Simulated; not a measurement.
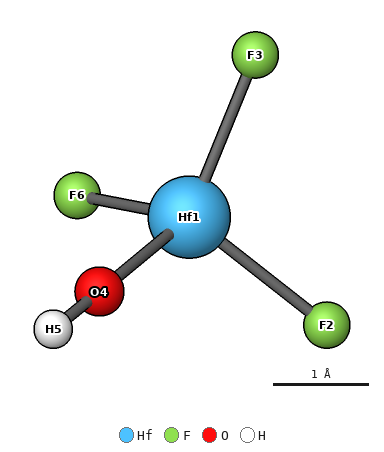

The input geometry (ball-and-stick view, seen at a tilt; atoms are numbered from 1 in the order of the input). Sticks mark near contacts. Bond lengths as drawn: F–Hf 1.91 Å, Hf–O 1.91 Å and H–O 0.95 Å.

**Run report: HfHOF$_{3}$, molecular dynamics (part 1 of 3)**

- system: HfHOF$_{3}$
- method: RKS PBE0/def2-SVP

It belongs to a series of runs on one base structure; here: dynamics from the start. Figures and captions count atoms from 1; the log counts them from 0 in places.

## Input file
```yaml
crystal:
  periodic: [false, false, false]
  atoms:
    - { symbol: Hf, position_ang: [-0.049639, -0.084954, 0.006392] }
    - { symbol: F, position_ang: [0.011085, -0.019646, 1.917231] }
    - { symbol: F, position_ang: [1.722438, 0.120348, -0.685062] }
    - { symbol: O, position_ang: [-1.171427, 1.307142, -0.65329] }
    - { symbol: H, position_ang: [-1.745994, 1.992905, -0.987355] }
    - { symbol: F, position_ang: [-0.739764, -1.783995, -0.537515] }
basis:
  gaussian: { orbitals: def2-SVP }
hamiltonian:
  xc: pbe0
md:
  timestep: 0.5
  n_steps: 150
  ensemble: nvt_langevin
  temperature: 1000.0
  initial_velocities: maxwell_boltzmann
  seed: 639372
  friction: 0.05
```

Machine: 1 thread of Arm Neoverse V1, 24 GiB of memory available, shared host.

Launch command:
```bash
dft run input.yaml --threads 1 --pin off --max-ram 2048MiB --backend cpu --events-out ev --progress --plain --runs-dir out
```

## Output
```
Engine: dft, aarch64-unknown-linux-gnu
Functional definition: PBE0
  parameter a = 0.25
  parameter kappa = 0.804
  parameter beta = 0.06672455060314922
  exchange = (1 - a)*pbe_x(kappa = kappa, mu = beta*pi^2/3) + a*exact_x
  correlation = pbe_c(beta = beta)
948 factors; integrals over basis functions are off by at most 4.4e-4 eV
mean field evaluation 1: about -11501.5072 eV, gradient 7.6e1 eV
mean field evaluation 2: about -11467.9967 eV, gradient 1.6e2 eV
mean field evaluation 4: about -11511.0292 eV, gradient 5.1e0 eV
mean field evaluation 8: about -11511.1185 eV, gradient 3.3e-1 eV
mean field evaluation 16: about -11511.1187 eV, gradient 3.0e-5 eV
mean field -11511.11865275 eV, -423.0258079720 hartree, gradient 3.0e-5 eV, S^2 0.000000; 0 other end points of the search recorded, 0 dependent functions left out
the calculation of the forces begins
reference -11511.11870746 eV, -423.0258099826 hartree; 24, 24 occupied and 69, 69 virtual orbitals, 948 factors
md step     0: t =     0.00 fs  T =   833.3 K  F+E_penalty+E_count = -11511.11865275 eV  E_kin = 0.646300 eV  (26 SCF iters)
these checks for a lower state are left out or cut short: starts, cluster_reference, orbital_swaps, neighbouring_geometries, increment
948 factors; integrals over basis functions are off by at most 4.4e-4 eV
mean field -11511.10501527 eV, -423.0253068041 hartree, gradient 1.0e-5 eV, S^2 0.000000; 0 other end points of the search recorded, 0 dependent functions left out
the calculation of the forces begins
reference -11511.10507004 eV, -423.0253088168 hartree; 24, 24 occupied and 69, 69 virtual orbitals, 948 factors
md step     1: t =     0.50 fs  T =   750.0 K  F+E_penalty+E_count = -11511.10501527 eV  E_kin = 0.581695 eV  (31 SCF iters)
[... from here on the SCF iterations and repeated set-up lines of each step are left out, up to the last step ...]
md step     2: t =     1.00 fs  T =   731.1 K  F+E_penalty+E_count = -11511.06973437 eV  E_kin = 0.567044 eV  (30 SCF iters)
md step     3: t =     1.50 fs  T =   743.7 K  F+E_penalty+E_count = -11511.02575550 eV  E_kin = 0.576816 eV  (30 SCF iters)
md step     4: t =     2.00 fs  T =   619.8 K  F+E_penalty+E_count = -11511.00558524 eV  E_kin = 0.480670 eV  (30 SCF iters)
md step     5: t =     2.50 fs  T =   669.0 K  F+E_penalty+E_count = -11511.02235415 eV  E_kin = 0.518861 eV  (30 SCF iters)
md step     6: t =     3.00 fs  T =   615.3 K  F+E_penalty+E_count = -11511.05748223 eV  E_kin = 0.477179 eV  (30 SCF iters)
md step     7: t =     3.50 fs  T =   674.0 K  F+E_penalty+E_count = -11511.08237039 eV  E_kin = 0.522689 eV  (31 SCF iters)
md step     8: t =     4.00 fs  T =   731.8 K  F+E_penalty+E_count = -11511.09065359 eV  E_kin = 0.567522 eV  (31 SCF iters)
md step     9: t =     4.50 fs  T =   841.4 K  F+E_penalty+E_count = -11511.08465237 eV  E_kin = 0.652571 eV  (31 SCF iters)
md step    10: t =     5.00 fs  T =   815.9 K  F+E_penalty+E_count = -11511.06331052 eV  E_kin = 0.632798 eV  (31 SCF iters)
md step    11: t =     5.50 fs  T =   864.4 K  F+E_penalty+E_count = -11511.03166519 eV  E_kin = 0.670361 eV  (31 SCF iters)
md step    12: t =     6.00 fs  T =   931.9 K  F+E_penalty+E_count = -11510.99828528 eV  E_kin = 0.722730 eV  (30 SCF iters)
md step    13: t =     6.50 fs  T =   818.2 K  F+E_penalty+E_count = -11510.97287544 eV  E_kin = 0.634589 eV  (30 SCF iters)
md step    14: t =     7.00 fs  T =   777.7 K  F+E_penalty+E_count = -11510.97314115 eV  E_kin = 0.603157 eV  (30 SCF iters)
md step    15: t =     7.50 fs  T =   724.3 K  F+E_penalty+E_count = -11510.98217906 eV  E_kin = 0.561757 eV  (30 SCF iters)
md step    16: t =     8.00 fs  T =   737.9 K  F+E_penalty+E_count = -11510.98732416 eV  E_kin = 0.572263 eV  (31 SCF iters)
md step    17: t =     8.50 fs  T =   696.9 K  F+E_penalty+E_count = -11510.99205314 eV  E_kin = 0.540510 eV  (28 SCF iters)
md step    18: t =     9.00 fs  T =   686.7 K  F+E_penalty+E_count = -11510.99636931 eV  E_kin = 0.532602 eV  (31 SCF iters)
md step    19: t =     9.50 fs  T =   671.3 K  F+E_penalty+E_count = -11510.99325542 eV  E_kin = 0.520618 eV  (31 SCF iters)
md step    20: t =    10.00 fs  T =   654.8 K  F+E_penalty+E_count = -11510.96994509 eV  E_kin = 0.507831 eV  (31 SCF iters)
md step    21: t =    10.50 fs  T =   692.3 K  F+E_penalty+E_count = -11510.93082695 eV  E_kin = 0.536957 eV  (31 SCF iters)
md step    22: t =    11.00 fs  T =   733.7 K  F+E_penalty+E_count = -11510.89456289 eV  E_kin = 0.569050 eV  (30 SCF iters)
md step    23: t =    11.50 fs  T =   670.8 K  F+E_penalty+E_count = -11510.88558811 eV  E_kin = 0.520246 eV  (30 SCF iters)
md step    24: t =    12.00 fs  T =   633.6 K  F+E_penalty+E_count = -11510.89998747 eV  E_kin = 0.491356 eV  (30 SCF iters)
md step    25: t =    12.50 fs  T =   829.7 K  F+E_penalty+E_count = -11510.91820151 eV  E_kin = 0.643505 eV  (30 SCF iters)
md step    26: t =    13.00 fs  T =  1002.7 K  F+E_penalty+E_count = -11510.92135405 eV  E_kin = 0.777674 eV  (30 SCF iters)
md step    27: t =    13.50 fs  T =   976.7 K  F+E_penalty+E_count = -11510.89053419 eV  E_kin = 0.757475 eV  (30 SCF iters)
md step    28: t =    14.00 fs  T =   840.9 K  F+E_penalty+E_count = -11510.83519961 eV  E_kin = 0.652130 eV  (30 SCF iters)
md step    29: t =    14.50 fs  T =   712.4 K  F+E_penalty+E_count = -11510.77310035 eV  E_kin = 0.552499 eV  (30 SCF iters)
md step    30: t =    15.00 fs  T =   517.4 K  F+E_penalty+E_count = -11510.72841313 eV  E_kin = 0.401255 eV  (31 SCF iters)
md step    31: t =    15.50 fs  T =   468.7 K  F+E_penalty+E_count = -11510.72006051 eV  E_kin = 0.363472 eV  (30 SCF iters)
md step    32: t =    16.00 fs  T =   502.8 K  F+E_penalty+E_count = -11510.74682698 eV  E_kin = 0.389957 eV  (31 SCF iters)
md step    33: t =    16.50 fs  T =   839.1 K  F+E_penalty+E_count = -11510.79330285 eV  E_kin = 0.650745 eV  (31 SCF iters)
md step    34: t =    17.00 fs  T =   934.7 K  F+E_penalty+E_count = -11510.82249652 eV  E_kin = 0.724893 eV  (31 SCF iters)
md step    35: t =    17.50 fs  T =   938.5 K  F+E_penalty+E_count = -11510.81350742 eV  E_kin = 0.727869 eV  (31 SCF iters)
md step    36: t =    18.00 fs  T =   881.0 K  F+E_penalty+E_count = -11510.77631947 eV  E_kin = 0.683298 eV  (28 SCF iters)
md step    37: t =    18.50 fs  T =   780.9 K  F+E_penalty+E_count = -11510.74168536 eV  E_kin = 0.605652 eV  (31 SCF iters)
md step    38: t =    19.00 fs  T =   742.4 K  F+E_penalty+E_count = -11510.73157917 eV  E_kin = 0.575792 eV  (30 SCF iters)
md step    39: t =    19.50 fs  T =   795.1 K  F+E_penalty+E_count = -11510.74835262 eV  E_kin = 0.616670 eV  (31 SCF iters)
md step    40: t =    20.00 fs  T =   930.7 K  F+E_penalty+E_count = -11510.76657485 eV  E_kin = 0.721809 eV  (31 SCF iters)
md step    41: t =    20.50 fs  T =  1161.7 K  F+E_penalty+E_count = -11510.77035009 eV  E_kin = 0.900950 eV  (31 SCF iters)
md step    42: t =    21.00 fs  T =  1254.0 K  F+E_penalty+E_count = -11510.75486700 eV  E_kin = 0.972578 eV  (31 SCF iters)
md step    43: t =    21.50 fs  T =  1167.0 K  F+E_penalty+E_count = -11510.73210276 eV  E_kin = 0.905116 eV  (30 SCF iters)
md step    44: t =    22.00 fs  T =  1051.5 K  F+E_penalty+E_count = -11510.71521449 eV  E_kin = 0.815513 eV  (30 SCF iters)
md step    45: t =    22.50 fs  T =   971.2 K  F+E_penalty+E_count = -11510.69800910 eV  E_kin = 0.753238 eV  (31 SCF iters)
md step    46: t =    23.00 fs  T =   886.3 K  F+E_penalty+E_count = -11510.67652325 eV  E_kin = 0.687405 eV  (31 SCF iters)
md step    47: t =    23.50 fs  T =   748.0 K  F+E_penalty+E_count = -11510.65645171 eV  E_kin = 0.580120 eV  (31 SCF iters)
md step    48: t =    24.00 fs  T =   693.7 K  F+E_penalty+E_count = -11510.64567300 eV  E_kin = 0.538011 eV  (31 SCF iters)
md step    49: t =    24.50 fs  T =   782.6 K  F+E_penalty+E_count = -11510.64964961 eV  E_kin = 0.606939 eV  (31 SCF iters)
md step    50: t =    25.00 fs  T =   846.8 K  F+E_penalty+E_count = -11510.66136411 eV  E_kin = 0.656741 eV  (31 SCF iters)
md step    51: t =    25.50 fs  T =   782.8 K  F+E_penalty+E_count = -11510.67159928 eV  E_kin = 0.607099 eV  (31 SCF iters)
md step    52: t =    26.00 fs  T =   764.9 K  F+E_penalty+E_count = -11510.67555685 eV  E_kin = 0.593194 eV  (31 SCF iters)
md step    53: t =    26.50 fs  T =   796.6 K  F+E_penalty+E_count = -11510.67264946 eV  E_kin = 0.617784 eV  (31 SCF iters)
md step    54: t =    27.00 fs  T =   853.7 K  F+E_penalty+E_count = -11510.66386313 eV  E_kin = 0.662072 eV  (30 SCF iters)
md step    55: t =    27.50 fs  T =   845.8 K  F+E_penalty+E_count = -11510.65880010 eV  E_kin = 0.655948 eV  (28 SCF iters)
md step    56: t =    28.00 fs  T =   712.4 K  F+E_penalty+E_count = -11510.66548232 eV  E_kin = 0.552535 eV  (30 SCF iters)
md step    57: t =    28.50 fs  T =   783.0 K  F+E_penalty+E_count = -11510.67989094 eV  E_kin = 0.607288 eV  (30 SCF iters)
md step    58: t =    29.00 fs  T =   787.3 K  F+E_penalty+E_count = -11510.69291924 eV  E_kin = 0.610618 eV  (30 SCF iters)
md step    59: t =    29.50 fs  T =   838.4 K  F+E_penalty+E_count = -11510.69406554 eV  E_kin = 0.650215 eV  (30 SCF iters)
md step    60: t =    30.00 fs  T =   847.9 K  F+E_penalty+E_count = -11510.68400695 eV  E_kin = 0.657625 eV  (30 SCF iters)
md step    61: t =    30.50 fs  T =   787.8 K  F+E_penalty+E_count = -11510.66732148 eV  E_kin = 0.611014 eV  (31 SCF iters)
md step    62: t =    31.00 fs  T =   661.6 K  F+E_penalty+E_count = -11510.65124437 eV  E_kin = 0.513140 eV  (31 SCF iters)
md step    63: t =    31.50 fs  T =   822.3 K  F+E_penalty+E_count = -11510.64800209 eV  E_kin = 0.637728 eV  (31 SCF iters)
md step    64: t =    32.00 fs  T =   868.6 K  F+E_penalty+E_count = -11510.66988705 eV  E_kin = 0.673670 eV  (32 SCF iters)
md step    65: t =    32.50 fs  T =   926.3 K  F+E_penalty+E_count = -11510.70975317 eV  E_kin = 0.718421 eV  (32 SCF iters)
md step    66: t =    33.00 fs  T =  1121.1 K  F+E_penalty+E_count = -11510.74456487 eV  E_kin = 0.869470 eV  (32 SCF iters)
md step    67: t =    33.50 fs  T =  1243.7 K  F+E_penalty+E_count = -11510.75787918 eV  E_kin = 0.964592 eV  (31 SCF iters)
md step    68: t =    34.00 fs  T =   941.0 K  F+E_penalty+E_count = -11510.74896659 eV  E_kin = 0.729786 eV  (32 SCF iters)
md step    69: t =    34.50 fs  T =   803.5 K  F+E_penalty+E_count = -11510.73061342 eV  E_kin = 0.623150 eV  (31 SCF iters)
md step    70: t =    35.00 fs  T =   779.4 K  F+E_penalty+E_count = -11510.72507516 eV  E_kin = 0.604479 eV  (30 SCF iters)
md step    71: t =    35.50 fs  T =   873.6 K  F+E_penalty+E_count = -11510.72905768 eV  E_kin = 0.677527 eV  (30 SCF iters)
md step    72: t =    36.00 fs  T =   854.3 K  F+E_penalty+E_count = -11510.73722693 eV  E_kin = 0.662592 eV  (30 SCF iters)
md step    73: t =    36.50 fs  T =   815.6 K  F+E_penalty+E_count = -11510.74646335 eV  E_kin = 0.632575 eV  (31 SCF iters)
md step    74: t =    37.00 fs  T =  1007.0 K  F+E_penalty+E_count = -11510.74557956 eV  E_kin = 0.781007 eV  (28 SCF iters)
md step    75: t =    37.50 fs  T =  1216.5 K  F+E_penalty+E_count = -11510.72052445 eV  E_kin = 0.943439 eV  (31 SCF iters)
md step    76: t =    38.00 fs  T =  1121.0 K  F+E_penalty+E_count = -11510.67269011 eV  E_kin = 0.869406 eV  (30 SCF iters)
md step    77: t =    38.50 fs  T =  1110.2 K  F+E_penalty+E_count = -11510.61623933 eV  E_kin = 0.861024 eV  (31 SCF iters)
md step    78: t =    39.00 fs  T =   995.1 K  F+E_penalty+E_count = -11510.57261011 eV  E_kin = 0.771750 eV  (30 SCF iters)
md step    79: t =    39.50 fs  T =   856.2 K  F+E_penalty+E_count = -11510.56280409 eV  E_kin = 0.664016 eV  (31 SCF iters)
md step    80: t =    40.00 fs  T =   798.0 K  F+E_penalty+E_count = -11510.57870513 eV  E_kin = 0.618864 eV  (31 SCF iters)
md step    81: t =    40.50 fs  T =   862.6 K  F+E_penalty+E_count = -11510.61414740 eV  E_kin = 0.668979 eV  (31 SCF iters)
md step    82: t =    41.00 fs  T =   997.6 K  F+E_penalty+E_count = -11510.65638267 eV  E_kin = 0.773720 eV  (31 SCF iters)
md step    83: t =    41.50 fs  T =  1199.2 K  F+E_penalty+E_count = -11510.66983595 eV  E_kin = 0.930047 eV  (31 SCF iters)
md step    84: t =    42.00 fs  T =  1067.9 K  F+E_penalty+E_count = -11510.63675111 eV  E_kin = 0.828259 eV  (31 SCF iters)
md step    85: t =    42.50 fs  T =   848.5 K  F+E_penalty+E_count = -11510.55505761 eV  E_kin = 0.658067 eV  (31 SCF iters)
md step    86: t =    43.00 fs  T =   774.1 K  F+E_penalty+E_count = -11510.45764414 eV  E_kin = 0.600379 eV  (31 SCF iters)
md step    87: t =    43.50 fs  T =   766.0 K  F+E_penalty+E_count = -11510.42325869 eV  E_kin = 0.594064 eV  (31 SCF iters)
md step    88: t =    44.00 fs  T =   785.1 K  F+E_penalty+E_count = -11510.46657728 eV  E_kin = 0.608920 eV  (31 SCF iters)
md step    89: t =    44.50 fs  T =   897.1 K  F+E_penalty+E_count = -11510.54609596 eV  E_kin = 0.695753 eV  (31 SCF iters)
md step    90: t =    45.00 fs  T =  1013.2 K  F+E_penalty+E_count = -11510.60134241 eV  E_kin = 0.785800 eV  (31 SCF iters)
md step    91: t =    45.50 fs  T =   916.4 K  F+E_penalty+E_count = -11510.59721272 eV  E_kin = 0.710729 eV  (31 SCF iters)
md step    92: t =    46.00 fs  T =   878.8 K  F+E_penalty+E_count = -11510.55053344 eV  E_kin = 0.681549 eV  (32 SCF iters)
md step    93: t =    46.50 fs  T =   796.7 K  F+E_penalty+E_count = -11510.47974720 eV  E_kin = 0.617863 eV  (29 SCF iters)
md step    94: t =    47.00 fs  T =   779.3 K  F+E_penalty+E_count = -11510.40825539 eV  E_kin = 0.604430 eV  (33 SCF iters)
md step    95: t =    47.50 fs  T =   833.3 K  F+E_penalty+E_count = -11510.36697489 eV  E_kin = 0.646250 eV  (33 SCF iters)
md step    96: t =    48.00 fs  T =   884.0 K  F+E_penalty+E_count = -11510.36948330 eV  E_kin = 0.685633 eV  (32 SCF iters)
md step    97: t =    48.50 fs  T =  1043.1 K  F+E_penalty+E_count = -11510.41651573 eV  E_kin = 0.808984 eV  (32 SCF iters)
md step    98: t =    49.00 fs  T =  1370.6 K  F+E_penalty+E_count = -11510.49984935 eV  E_kin = 1.062961 eV  (31 SCF iters)
md step    99: t =    49.50 fs  T =  1623.7 K  F+E_penalty+E_count = -11510.58541902 eV  E_kin = 1.259293 eV  (31 SCF iters)
md step   100: t =    50.00 fs  T =  1583.0 K  F+E_penalty+E_count = -11510.62856672 eV  E_kin = 1.227743 eV  (31 SCF iters)
md step   101: t =    50.50 fs  T =  1422.0 K  F+E_penalty+E_count = -11510.60798663 eV  E_kin = 1.102845 eV  (30 SCF iters)
md step   102: t =    51.00 fs  T =  1201.3 K  F+E_penalty+E_count = -11510.51603876 eV  E_kin = 0.931644 eV  (30 SCF iters)
md step   103: t =    51.50 fs  T =  1141.9 K  F+E_penalty+E_count = -11510.40178490 eV  E_kin = 0.885625 eV  (30 SCF iters)
md step   104: t =    52.00 fs  T =  1113.6 K  F+E_penalty+E_count = -11510.35192189 eV  E_kin = 0.863681 eV  (30 SCF iters)
md step   105: t =    52.50 fs  T =  1305.4 K  F+E_penalty+E_count = -11510.43356540 eV  E_kin = 1.012404 eV  (30 SCF iters)
md step   106: t =    53.00 fs  T =  1619.7 K  F+E_penalty+E_count = -11510.56203007 eV  E_kin = 1.256149 eV  (31 SCF iters)
md step   107: t =    53.50 fs  T =  1650.9 K  F+E_penalty+E_count = -11510.63057741 eV  E_kin = 1.280393 eV  (31 SCF iters)
md step   108: t =    54.00 fs  T =  1728.9 K  F+E_penalty+E_count = -11510.61434885 eV  E_kin = 1.340846 eV  (30 SCF iters)
md step   109: t =    54.50 fs  T =  1669.4 K  F+E_penalty+E_count = -11510.54641403 eV  E_kin = 1.294727 eV  (31 SCF iters)
md step   110: t =    55.00 fs  T =  1501.2 K  F+E_penalty+E_count = -11510.47179590 eV  E_kin = 1.164290 eV  (30 SCF iters)
md step   111: t =    55.50 fs  T =  1504.2 K  F+E_penalty+E_count = -11510.41049660 eV  E_kin = 1.166575 eV  (30 SCF iters)
md step   112: t =    56.00 fs  T =  1305.1 K  F+E_penalty+E_count = -11510.38512012 eV  E_kin = 1.012155 eV  (28 SCF iters)
md step   113: t =    56.50 fs  T =  1280.7 K  F+E_penalty+E_count = -11510.40094567 eV  E_kin = 0.993241 eV  (31 SCF iters)
md step   114: t =    57.00 fs  T =  1253.3 K  F+E_penalty+E_count = -11510.45607579 eV  E_kin = 0.972021 eV  (31 SCF iters)
md step   115: t =    57.50 fs  T =  1307.8 K  F+E_penalty+E_count = -11510.54555388 eV  E_kin = 1.014280 eV  (30 SCF iters)
md step   116: t =    58.00 fs  T =  1171.7 K  F+E_penalty+E_count = -11510.62434214 eV  E_kin = 0.908755 eV  (30 SCF iters)
md step   117: t =    58.50 fs  T =  1122.7 K  F+E_penalty+E_count = -11510.65218791 eV  E_kin = 0.870738 eV  (30 SCF iters)
md step   118: t =    59.00 fs  T =   868.3 K  F+E_penalty+E_count = -11510.61630314 eV  E_kin = 0.673418 eV  (30 SCF iters)
md step   119: t =    59.50 fs  T =   767.7 K  F+E_penalty+E_count = -11510.54554969 eV  E_kin = 0.595377 eV  (30 SCF iters)
md step   120: t =    60.00 fs  T =   879.7 K  F+E_penalty+E_count = -11510.49869546 eV  E_kin = 0.682238 eV  (30 SCF iters)
md step   121: t =    60.50 fs  T =   984.1 K  F+E_penalty+E_count = -11510.54175422 eV  E_kin = 0.763239 eV  (30 SCF iters)
md step   122: t =    61.00 fs  T =  1078.7 K  F+E_penalty+E_count = -11510.62861387 eV  E_kin = 0.836605 eV  (30 SCF iters)
md step   123: t =    61.50 fs  T =  1176.7 K  F+E_penalty+E_count = -11510.70326555 eV  E_kin = 0.912565 eV  (30 SCF iters)
md step   124: t =    62.00 fs  T =  1182.8 K  F+E_penalty+E_count = -11510.72069718 eV  E_kin = 0.917369 eV  (30 SCF iters)
md step   125: t =    62.50 fs  T =  1227.9 K  F+E_penalty+E_count = -11510.67455551 eV  E_kin = 0.952309 eV  (30 SCF iters)
md step   126: t =    63.00 fs  T =   973.6 K  F+E_penalty+E_count = -11510.60053906 eV  E_kin = 0.755114 eV  (30 SCF iters)
md step   127: t =    63.50 fs  T =   834.9 K  F+E_penalty+E_count = -11510.53963178 eV  E_kin = 0.647540 eV  (31 SCF iters)
md step   128: t =    64.00 fs  T =   869.3 K  F+E_penalty+E_count = -11510.52540204 eV  E_kin = 0.674165 eV  (30 SCF iters)
md step   129: t =    64.50 fs  T =   909.0 K  F+E_penalty+E_count = -11510.56261068 eV  E_kin = 0.704968 eV  (30 SCF iters)
md step   130: t =    65.00 fs  T =  1029.0 K  F+E_penalty+E_count = -11510.63916946 eV  E_kin = 0.798066 eV  (31 SCF iters)
md step   131: t =    65.50 fs  T =  1096.5 K  F+E_penalty+E_count = -11510.72726698 eV  E_kin = 0.850398 eV  (28 SCF iters)
md step   132: t =    66.00 fs  T =  1356.3 K  F+E_penalty+E_count = -11510.79338035 eV  E_kin = 1.051885 eV  (31 SCF iters)
md step   133: t =    66.50 fs  T =  1451.6 K  F+E_penalty+E_count = -11510.81516442 eV  E_kin = 1.125825 eV  (30 SCF iters)
md step   134: t =    67.00 fs  T =  1512.2 K  F+E_penalty+E_count = -11510.76619543 eV  E_kin = 1.172765 eV  (30 SCF iters)
md step   135: t =    67.50 fs  T =  1279.2 K  F+E_penalty+E_count = -11510.66137626 eV  E_kin = 0.992101 eV  (30 SCF iters)
md step   136: t =    68.00 fs  T =  1218.4 K  F+E_penalty+E_count = -11510.59209682 eV  E_kin = 0.944919 eV  (30 SCF iters)
md step   137: t =    68.50 fs  T =  1208.6 K  F+E_penalty+E_count = -11510.63516145 eV  E_kin = 0.937306 eV  (30 SCF iters)
md step   138: t =    69.00 fs  T =  1475.9 K  F+E_penalty+E_count = -11510.75262061 eV  E_kin = 1.144686 eV  (30 SCF iters)
md step   139: t =    69.50 fs  T =  1623.7 K  F+E_penalty+E_count = -11510.83612283 eV  E_kin = 1.259278 eV  (30 SCF iters)
md step   140: t =    70.00 fs  T =  1476.3 K  F+E_penalty+E_count = -11510.84210777 eV  E_kin = 1.144929 eV  (30 SCF iters)
md step   141: t =    70.50 fs  T =  1289.1 K  F+E_penalty+E_count = -11510.78740703 eV  E_kin = 0.999763 eV  (30 SCF iters)
md step   142: t =    71.00 fs  T =  1261.9 K  F+E_penalty+E_count = -11510.70364329 eV  E_kin = 0.978647 eV  (31 SCF iters)
md step   143: t =    71.50 fs  T =  1267.9 K  F+E_penalty+E_count = -11510.63007532 eV  E_kin = 0.983304 eV  (30 SCF iters)
md step   144: t =    72.00 fs  T =  1176.3 K  F+E_penalty+E_count = -11510.59032816 eV  E_kin = 0.912267 eV  (30 SCF iters)
md step   145: t =    72.50 fs  T =  1185.7 K  F+E_penalty+E_count = -11510.59749566 eV  E_kin = 0.919560 eV  (30 SCF iters)
md step   146: t =    73.00 fs  T =  1201.6 K  F+E_penalty+E_count = -11510.64364135 eV  E_kin = 0.931936 eV  (31 SCF iters)
md step   147: t =    73.50 fs  T =  1198.5 K  F+E_penalty+E_count = -11510.70596501 eV  E_kin = 0.929471 eV  (31 SCF iters)
md step   148: t =    74.00 fs  T =  1229.0 K  F+E_penalty+E_count = -11510.77249579 eV  E_kin = 0.953174 eV  (32 SCF iters)
```

Time and hardware: the PBE0/def2-SVP dynamics run behind this (6 atoms in its input) needed 12 min (wall time) on one thread of Arm Neoverse V1. The machine was shared with other jobs. The program was a development build.
